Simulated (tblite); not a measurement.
**Run report: C5H18F2S3Si4, geometry relaxation**

C5H18F2S3Si4, SMILES C[SiH2]S[Si@@](C)(F)S[Si@](C)(F)S[SiH](C)C, computed with GFN2-xTB geometry optimisation, gas phase (tblite 0.8.0).

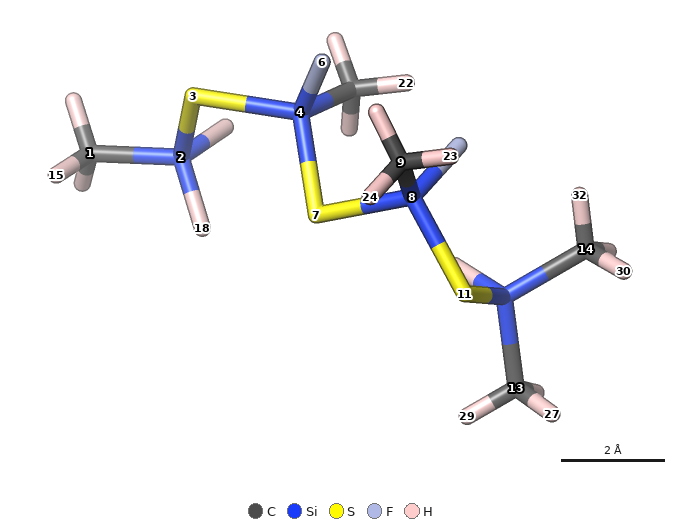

*The input geometry (stick view, seen at a tilt; atoms are numbered from 1 in the order of the input).*

Bond lengths as drawn: C–H 1.08 to 1.11 Å, C–Si 1.83 to 1.85 Å, F–Si 1.60 to 1.61 Å, H–Si 1.47 to 1.48 Å and S–Si 2.12 to 2.15 Å.

**Input**
```
{"job": {"xc": "GFN2-xTB", "basis": "xTB", "kind": "relax"}, "charge": 0, "multiplicity": 1}
C      5.555100     1.038100    -1.884600
Si     3.918200     0.425000    -1.277900
S      3.804400     0.764700     0.834200
Si     1.845800    -0.024200     1.173800
C      1.680200    -1.764400     0.593000
F      1.639400    -0.026200     2.770600
S      0.408300     1.274100     0.316700
Si    -1.215300     0.645400     1.532200
C     -1.201600     1.474100     3.166600
F     -1.199700    -0.947000     1.731300
S     -3.026900     1.176300     0.508700
Si    -3.103000    -0.483800    -0.842600
C     -4.046800     0.055900    -2.337500
C     -3.923700    -1.909100    -0.009300
H      5.649600     2.125900    -1.713800
H      5.649900     0.864100    -2.946100
H      6.383000     0.544900    -1.379700
H      2.812100     1.095600    -1.971500
H      3.813300    -1.037300    -1.494000
H      1.577500    -1.818200    -0.495600
H      2.549700    -2.358000     0.867000
H      0.805600    -2.253900     1.020900
H     -2.076900     1.206300     3.772200
H     -1.221900     2.560100     3.060900
H     -0.322100     1.217000     3.757300
H     -1.734800    -0.862900    -1.249800
H     -5.061000     0.358700    -2.091200
H     -4.107400    -0.757700    -3.073100
H     -3.553800     0.903600    -2.840600
H     -4.938000    -1.645800     0.323700
H     -4.000900    -2.762800    -0.684600
H     -3.373600    -2.235800     0.877600
```

The first line tells a small driver script what to run in tblite; the rest is the geometry in Å.

Run as:
```bash
OMP_NUM_THREADS=1 python <driver script> task.json out
```

**What the program printed**
```
step      E/eV     max force
  0   -1258.59167    1.598
  1   -1258.72961    0.555
  2   -1258.75203    0.266
  3   -1258.76753    0.220
  4   -1258.78045    0.266
  5   -1258.79413    0.297
  6   -1258.80670    0.266
  7   -1258.81859    0.239
  8   -1258.82765    0.210
  9   -1258.83422    0.150
 10   -1258.83943    0.173
 11   -1258.84374    0.143
 12   -1258.84767    0.130
 13   -1258.85084    0.101
 14   -1258.85284    0.080
 15   -1258.85433    0.074
 16   -1258.85591    0.087
 17   -1258.85776    0.115
 18   -1258.85959    0.115
 19   -1258.86089    0.083
 20   -1258.86181    0.061
 21   -1258.86282    0.079
 22   -1258.86417    0.077
 23   -1258.86561    0.097
 24   -1258.86676    0.074
 25   -1258.86756    0.060
 26   -1258.86833    0.070
 27   -1258.86933    0.076
 28   -1258.87045    0.073
 29   -1258.87140    0.053
 30   -1258.87204    0.057
 31   -1258.87257    0.064
 32   -1258.87317    0.077
 33   -1258.87392    0.065
 34   -1258.87469    0.051
 35   -1258.87540    0.059
 36   -1258.87606    0.085
 37   -1258.87671    0.082
 38   -1258.87734    0.049
 39   -1258.87788    0.044
 40   -1258.87833    0.056
 41   -1258.87877    0.073
 42   -1258.87923    0.064
 43   -1258.87972    0.051
 44   -1258.88024    0.065
 45   -1258.88083    0.078
 46   -1258.88151    0.067
 47   -1258.88217    0.054
 48   -1258.88270    0.056
 49   -1258.88308    0.039
 50   -1258.88308    0.039
 51   -1258.88323    0.030
 52   -1258.88357    0.025
 53   -1258.88365    0.027
 54   -1258.88391    0.025
 55   -1258.88404    0.021
 56   -1258.88421    0.025
 57   -1258.88435    0.027
 58   -1258.88451    0.021
 59   -1258.88465    0.022
 60   -1258.88481    0.024
 61   -1258.88500    0.029
 62   -1258.88519    0.034
 63   -1258.88539    0.034
 64   -1258.88562    0.038
 65   -1258.88591    0.048
 66   -1258.88629    0.054
 67   -1258.88669    0.056
 68   -1258.88707    0.045
 69   -1258.88742    0.036
 70   -1258.88780    0.052
 71   -1258.88815    0.044
 72   -1258.88843    0.042
 73   -1258.88867    0.033
 74   -1258.88896    0.042
 75   -1258.88936    0.056
 76   -1258.88981    0.047
 77   -1258.89021    0.036
 78   -1258.89053    0.033
 79   -1258.89084    0.051
 80   -1258.89121    0.061
 81   -1258.89157    0.044
 82   -1258.89183    0.034
 83   -1258.89206    0.033
 84   -1258.89233    0.045
 85   -1258.89269    0.058
 86   -1258.89311    0.050
 87   -1258.89352    0.054
 88   -1258.89390    0.054
 89   -1258.89431    0.046
 90   -1258.89475    0.051
 91   -1258.89517    0.044
 92   -1258.89552    0.053
 93   -1258.89583    0.045
 94   -1258.89611    0.039
 95   -1258.89636    0.039
 96   -1258.89662    0.040
 97   -1258.89695    0.050
 98   -1258.89742    0.056
 99   -1258.89798    0.057
100   -1258.89849    0.046
101   -1258.89887    0.052
102   -1258.89921    0.047
103   -1258.89955    0.059
104   -1258.89991    0.056
105   -1258.90022    0.034
106   -1258.90044    0.029
107   -1258.90063    0.029
108   -1258.90086    0.039
109   -1258.90111    0.037
110   -1258.90138    0.036
111   -1258.90159    0.030
112   -1258.90176    0.028
113   -1258.90192    0.029
114   -1258.90213    0.033
115   -1258.90247    0.045
116   -1258.90275    0.037
117   -1258.90300    0.035
118   -1258.90318    0.023
119   -1258.90334    0.024
120   -1258.90348    0.028
121   -1258.90362    0.029
122   -1258.90375    0.026
123   -1258.90386    0.026
124   -1258.90397    0.024
125   -1258.90408    0.022
126   -1258.90417    0.020
127   -1258.90425    0.020
128   -1258.90435    0.021
129   -1258.90445    0.027
130   -1258.90456    0.033
131   -1258.90466    0.031
132   -1258.90476    0.023
133   -1258.90485    0.019
134   -1258.90493    0.019
135   -1258.90498    0.020
136   -1258.90504    0.017
137   -1258.90511    0.023
138   -1258.90520    0.027
139   -1258.90530    0.022
140   -1258.90538    0.016
141   -1258.90544    0.019
142   -1258.90551    0.023
143   -1258.90560    0.021
144   -1258.90570    0.017
145   -1258.90578    0.018
146   -1258.90585    0.024
147   -1258.90595    0.033
148   -1258.90609    0.034
149   -1258.90623    0.026
150   -1258.90632    0.018
151   -1258.90638    0.014
152   -1258.90643    0.021
153   -1258.90651    0.025
154   -1258.90660    0.021
155   -1258.90668    0.017
156   -1258.90672    0.011
157   -1258.90674    0.012
158   -1258.90678    0.014
159   -1258.90684    0.016
160   -1258.90691    0.016
161   -1258.90697    0.016
162   -1258.90701    0.013
163   -1258.90705    0.012
164   -1258.90710    0.012
165   -1258.90714    0.012
166   -1258.90718    0.015
167   -1258.90721    0.013
168   -1258.90725    0.014
169   -1258.90729    0.015
170   -1258.90734    0.016
171   -1258.90739    0.019
172   -1258.90743    0.021
173   -1258.90747    0.017
174   -1258.90750    0.010
175   -1258.90754    0.013
176   -1258.90758    0.016
177   -1258.90763    0.016
178   -1258.90769    0.017
179   -1258.90775    0.014
180   -1258.90780    0.015
181   -1258.90785    0.014
182   -1258.90789    0.013
183   -1258.90795    0.016
184   -1258.90800    0.018
185   -1258.90805    0.018
186   -1258.90808    0.013
187   -1258.90811    0.011
188   -1258.90815    0.015
189   -1258.90821    0.021
190   -1258.90826    0.017
191   -1258.90829    0.013
192   -1258.90833    0.012
193   -1258.90837    0.018
194   -1258.90841    0.020
195   -1258.90844    0.014
196   -1258.90848    0.013
197   -1258.90852    0.017
198   -1258.90857    0.027
199   -1258.90863    0.027
200   -1258.90867    0.017
201   -1258.90871    0.010
202   -1258.90874    0.016
203   -1258.90877    0.022
204   -1258.90882    0.021
205   -1258.90887    0.017
206   -1258.90892    0.014
207   -1258.90898    0.026
208   -1258.90903    0.028
209   -1258.90909    0.019
210   -1258.90914    0.018
211   -1258.90920    0.023
212   -1258.90927    0.025
213   -1258.90935    0.023
214   -1258.90944    0.022
215   -1258.90954    0.026
216   -1258.90964    0.032
217   -1258.90972    0.033
218   -1258.90980    0.031
219   -1258.90987    0.023
220   -1258.90996    0.021
221   -1258.91002    0.023
222   -1258.91010    0.019
223   -1258.91015    0.013
224   -1258.91019    0.010
225   -1258.91022    0.013
226   -1258.91027    0.014
227   -1258.91033    0.015
228   -1258.91039    0.017
229   -1258.91046    0.017
230   -1258.91054    0.023
231   -1258.91063    0.022
232   -1258.91072    0.013
233   -1258.91078    0.013
234   -1258.91081    0.013
235   -1258.91085    0.015
236   -1258.91090    0.014
237   -1258.91095    0.018
238   -1258.91100    0.017
239   -1258.91108    0.016
240   -1258.91113    0.017
241   -1258.91119    0.014
242   -1258.91125    0.011
243   -1258.91130    0.015
244   -1258.91134    0.018
245   -1258.91138    0.015
246   -1258.91142    0.013
247   -1258.91146    0.016
248   -1258.91151    0.020
249   -1258.91157    0.021
250   -1258.91163    0.014
251   -1258.91171    0.016
252   -1258.91178    0.027
253   -1258.91188    0.030
254   -1258.91199    0.028
255   -1258.91210    0.017
256   -1258.91219    0.025
257   -1258.91230    0.029
258   -1258.91242    0.026
259   -1258.91250    0.021
260   -1258.91261    0.020
261   -1258.91270    0.021
262   -1258.91282    0.017
263   -1258.91289    0.015
264   -1258.91295    0.015
265   -1258.91300    0.014
266   -1258.91304    0.012
267   -1258.91308    0.013
268   -1258.91311    0.013
269   -1258.91313    0.011
270   -1258.91315    0.010
271   -1258.91318    0.010
272   -1258.91321    0.016
273   -1258.91325    0.018
274   -1258.91331    0.015
275   -1258.91337    0.017
276   -1258.91343    0.017
277   -1258.91348    0.018
278   -1258.91353    0.019
279   -1258.91359    0.018
280   -1258.91367    0.018
281   -1258.91374    0.023
282   -1258.91381    0.030
283   -1258.91384    0.028
284   -1258.91391    0.017
285   -1258.91396    0.014
286   -1258.91403    0.024
287   -1258.91408    0.024
288   -1258.91414    0.017
289   -1258.91420    0.013
290   -1258.91426    0.019
291   -1258.91432    0.025
292   -1258.91441    0.027
293   -1258.91451    0.026
294   -1258.91461    0.024
295   -1258.91472    0.022
296   -1258.91484    0.028
297   -1258.91501    0.030
298   -1258.91521    0.038
299   -1258.91534    0.048
300   -1258.91553    0.049
301   -1258.91574    0.032
302   -1258.91593    0.021
303   -1258.91620    0.026
304   -1258.91643    0.039
305   -1258.91665    0.036
306   -1258.91692    0.033
307   -1258.91721    0.029
308   -1258.91744    0.044
309   -1258.91766    0.049
310   -1258.91799    0.032
311   -1258.91834    0.031
312   -1258.91856    0.032
313   -1258.91888    0.043
314   -1258.91920    0.037
315   -1258.91946    0.038
316   -1258.91959    0.039
317   -1258.91980    0.026
318   -1258.92004    0.028
319   -1258.92030    0.036
320   -1258.92055    0.035
321   -1258.92076    0.029
322   -1258.92094    0.024
323   -1258.92114    0.021
324   -1258.92136    0.033
325   -1258.92157    0.067
326   -1258.92186    0.051
327   -1258.92217    0.029
328   -1258.92239    0.035
329   -1258.92264    0.039
330   -1258.92286    0.032
331   -1258.92306    0.020
332   -1258.92321    0.022
333   -1258.92333    0.027
334   -1258.92346    0.029
335   -1258.92359    0.021
336   -1258.92372    0.026
337   -1258.92383    0.021
338   -1258.92395    0.021
339   -1258.92405    0.018
340   -1258.92419    0.020
341   -1258.92434    0.026
342   -1258.92451    0.024
343   -1258.92468    0.029
344   -1258.92485    0.025
345   -1258.92501    0.022
346   -1258.92514    0.024
347   -1258.92527    0.024
348   -1258.92541    0.023
349   -1258.92558    0.031
350   -1258.92573    0.030
351   -1258.92587    0.027
352   -1258.92601    0.026
353   -1258.92615    0.022
354   -1258.92626    0.021
355   -1258.92634    0.018
356   -1258.92640    0.019
357   -1258.92646    0.022
358   -1258.92656    0.029
359   -1258.92668    0.026
360   -1258.92682    0.026
361   -1258.92696    0.027
362   -1258.92710    0.027
363   -1258.92723    0.028
364   -1258.92735    0.019
365   -1258.92747    0.021
366   -1258.92758    0.021
367   -1258.92769    0.022
368   -1258.92779    0.020
369   -1258.92789    0.025
370   -1258.92801    0.023
371   -1258.92812    0.027
372   -1258.92820    0.018
373   -1258.92825    0.019
374   -1258.92831    0.020
375   -1258.92838    0.027
376   -1258.92845    0.024
377   -1258.92849    0.013
378   -1258.92852    0.010
379   -1258.92854    0.014
380   -1258.92857    0.017
381   -1258.92861    0.015
382   -1258.92863    0.014
383   -1258.92866    0.012
384   -1258.92869    0.015
385   -1258.92871    0.013
386   -1258.92874    0.017
387   -1258.92876    0.018
388   -1258.92879    0.014
389   -1258.92882    0.018
390   -1258.92885    0.015
391   -1258.92887    0.011
392   -1258.92888    0.010
393   -1258.92890    0.013
394   -1258.92892    0.013
395   -1258.92894    0.012
396   -1258.92895    0.010
397   -1258.92896    0.009
398   -1258.92898    0.010
399   -1258.92900    0.009
400   -1258.92901    0.009
401   -1258.92902    0.007
402   -1258.92903    0.006
403   -1258.92904    0.007
404   -1258.92905    0.010
405   -1258.92906    0.011
406   -1258.92907    0.009
407   -1258.92908    0.005
408   -1258.92908    0.004
```

**Trajectory as extended XYZ (Å, eV, eV/Å), 3 of the 12 frames kept, from step=0 to step=408**
```
32
Properties=species:S:1:pos:R:3:forces:R:3 step=0 energy=-1258.59167
C     5.5551    1.0381   -1.8846    0.6950   0.8240   0.0870
Si    3.9182    0.4250   -1.2779   -0.7800  -0.5580  -0.3200
S     3.8044    0.7647    0.8342   -0.1170   0.0110   0.2680
Si    1.8458   -0.0242    1.1738    0.7040   0.6780   0.2590
C     1.6802   -1.7644    0.5930   -0.2320  -1.1600  -0.5240
F     1.6394   -0.0262    2.7706    0.0410   0.0510   0.1620
S     0.4083    1.2741    0.3167    0.0260   0.1880  -0.3830
Si   -1.2153    0.6454    1.5322   -0.8660   0.3680  -0.8310
C    -1.2016    1.4741    3.1666   -0.1730   0.5540   1.4890
F    -1.1997   -0.9470    1.7313    0.1000  -0.4730   0.0260
S    -3.0269    1.1763    0.5087    0.2710   0.1710   0.3820
Si   -3.1030   -0.4838   -0.8426    1.0300   0.1080  -0.3160
C    -4.0468    0.0559   -2.3375   -0.2760   0.4160  -1.2730
C    -3.9237   -1.9091   -0.0093   -0.6970  -0.9820   0.7750
H     5.6496    2.1259   -1.7138    0.0640  -0.5390  -0.0780
H     5.6499    0.8641   -2.9461    0.0640  -0.0230  -0.1450
H     6.3830    0.5449   -1.3797   -0.0070   0.0980  -0.0500
H     2.8121    1.0956   -1.9715    0.0510  -0.0540   0.1600
H     3.8133   -1.0373   -1.4940    0.0120   0.2510   0.0690
H     1.5775   -1.8182   -0.4956    0.0210   0.0150   0.2420
H     2.5497   -2.3580    0.8670   -0.0220   0.0230  -0.0030
H     0.8056   -2.2539    1.0209    0.0700   0.0600  -0.0120
H    -2.0769    1.2063    3.7722    0.2100   0.0330  -0.2240
H    -1.2219    2.5601    3.0609    0.0380  -0.1580  -0.0320
H    -0.3221    1.2170    3.7573   -0.0460   0.0320  -0.1160
H    -1.7348   -0.8629   -1.2498   -0.0460   0.0970   0.0740
H    -5.0610    0.3587   -2.0912    0.0450   0.0250  -0.0530
H    -4.1074   -0.7577   -3.0731   -0.0230   0.2900   0.2800
H    -3.5538    0.9036   -2.8406   -0.2900  -0.3310   0.2220
H    -4.9380   -1.6458    0.3237    0.3080  -0.1410  -0.1210
H    -4.0009   -2.7628   -0.6846   -0.0480   0.1070   0.1580
H    -3.3736   -2.2358    0.8776   -0.1290   0.0200  -0.1700
32
Properties=species:S:1:pos:R:3:forces:R:3 step=222 energy=-1258.91010
C     5.5995    1.1322   -1.8269    0.0000  -0.0030   0.0040
Si    3.8704    0.5095   -1.3919   -0.0050   0.0010   0.0020
S     3.8777    0.3797    0.7752   -0.0190  -0.0010  -0.0030
Si    1.9131   -0.2956    1.2355    0.0160   0.0020   0.0020
C     1.6701   -2.1592    1.0548   -0.0020   0.0040   0.0010
F     1.7267    0.0643    2.7991    0.0010   0.0000  -0.0030
S     0.4407    0.8280    0.1407   -0.0070  -0.0010   0.0030
Si   -1.2516    0.6972    1.4731    0.0110   0.0010   0.0020
C    -1.0950    1.7338    3.0345   -0.0020   0.0040   0.0020
F    -1.2839   -0.8706    1.9109   -0.0080  -0.0010   0.0000
S    -3.0408    1.1479    0.4302   -0.0070   0.0040   0.0000
Si   -3.1367   -0.3915   -1.1292    0.0030  -0.0020   0.0050
C    -4.5393    0.1862   -2.2629    0.0000   0.0050   0.0050
C    -3.5370   -2.0487   -0.2945   -0.0020   0.0000   0.0020
H     5.7963    2.0949   -1.3634    0.0000   0.0040  -0.0060
H     5.7107    1.2458   -2.9003    0.0020   0.0000  -0.0020
H     6.3637    0.4425   -1.4801    0.0030  -0.0040  -0.0010
H     2.8076    1.4249   -1.7844    0.0050  -0.0010  -0.0040
H     3.6202   -0.8432   -1.8938    0.0000   0.0060   0.0080
H     1.6882   -2.4640    0.0128   -0.0020  -0.0060   0.0010
H     2.4584   -2.6938    1.5763   -0.0010  -0.0030  -0.0030
H     0.7185   -2.4648    1.4787   -0.0040   0.0030  -0.0010
H    -1.9912    1.6431    3.6402    0.0070  -0.0030   0.0000
H    -0.9595    2.7836    2.7953    0.0030  -0.0060  -0.0010
H    -0.2455    1.4076    3.6267   -0.0090   0.0070  -0.0060
H    -1.8343   -0.3946   -1.7970    0.0010  -0.0010  -0.0060
H    -5.4687    0.2942   -1.7106    0.0050   0.0020  -0.0030
H    -4.7061   -0.5277   -3.0632    0.0030   0.0050   0.0050
H    -4.3146    1.1483   -2.7129    0.0020  -0.0070   0.0050
H    -4.4705   -1.9840    0.2602    0.0050  -0.0040  -0.0020
H    -3.6408   -2.8442   -1.0262    0.0060  -0.0010   0.0020
H    -2.7615   -2.3391    0.4082   -0.0050  -0.0060  -0.0090
32
Properties=species:S:1:pos:R:3:forces:R:3 step=408 energy=-1258.92908
C     5.3712    0.6527   -1.9446    0.0020   0.0020   0.0000
Si    3.5895    0.3932   -1.3748    0.0010  -0.0010   0.0000
S     3.7206    0.3043    0.7898    0.0000  -0.0010  -0.0020
Si    1.7595   -0.2779    1.3726    0.0010  -0.0020  -0.0020
C     1.4602   -2.1414    1.3099    0.0000  -0.0010   0.0000
F     1.6354    0.1793    2.9163    0.0020   0.0000  -0.0020
S     0.2882    0.8304    0.2633   -0.0010   0.0000   0.0010
Si   -1.3933    0.7468    1.6168    0.0010   0.0010   0.0000
C    -1.2175    1.8536    3.1271   -0.0010   0.0000   0.0010
F    -1.4195   -0.7972    2.1262    0.0000   0.0000  -0.0010
S    -3.2022    1.1245    0.5788   -0.0030   0.0010   0.0010
Si   -3.0054   -0.0015   -1.2930    0.0010  -0.0020  -0.0010
C    -4.7705   -0.0298   -1.9783    0.0000   0.0020   0.0010
C    -2.3459   -1.7441   -0.9317    0.0020  -0.0020   0.0010
H     5.7957    1.5516   -1.5068    0.0000   0.0030  -0.0010
H     5.4194    0.7494   -3.0243    0.0000  -0.0020   0.0000
H     6.0037   -0.1810   -1.6532   -0.0010   0.0000   0.0010
H     2.7030    1.4942   -1.7270    0.0000   0.0000   0.0000
H     3.0461   -0.8900   -1.8217   -0.0020  -0.0010   0.0000
H     1.4590   -2.5127    0.2893    0.0000   0.0010  -0.0010
H     2.2404   -2.6650    1.8543    0.0010   0.0000   0.0020
H     0.5065   -2.3946    1.7625   -0.0010   0.0000   0.0010
H    -2.0864    1.7535    3.7698    0.0000   0.0020   0.0010
H    -1.1308    2.8972    2.8422    0.0000  -0.0010   0.0000
H    -0.3353    1.5835    3.6993   -0.0020   0.0000   0.0010
H    -2.0824    0.7730   -2.1234    0.0000   0.0000   0.0000
H    -5.4434   -0.5716   -1.3196    0.0030  -0.0020   0.0010
H    -4.7991   -0.5066   -2.9526    0.0010   0.0010   0.0020
H    -5.1614    0.9769   -2.0850   -0.0020   0.0000  -0.0030
H    -2.9184   -2.2295   -0.1450    0.0000   0.0000  -0.0010
H    -2.3921   -2.3729   -1.8155   -0.0030   0.0010   0.0000
H    -1.3101   -1.7055   -0.6069    0.0000   0.0010   0.0000
```

**Results in brief**

```json
{"quantity": "outcome", "value": "converged"}
{"quantity": "total energy", "value": "−1258.9291 eV"}
{"quantity": "hardware", "value": "1 CPU thread, shared host"}
{"quantity": "wall time", "value": "18 s"}
{"quantity": "peak memory", "value": "0.26 GiB"}
```

Hardware used: one thread of Intel Xeon Platinum 8488C. The machine was shared with other jobs.
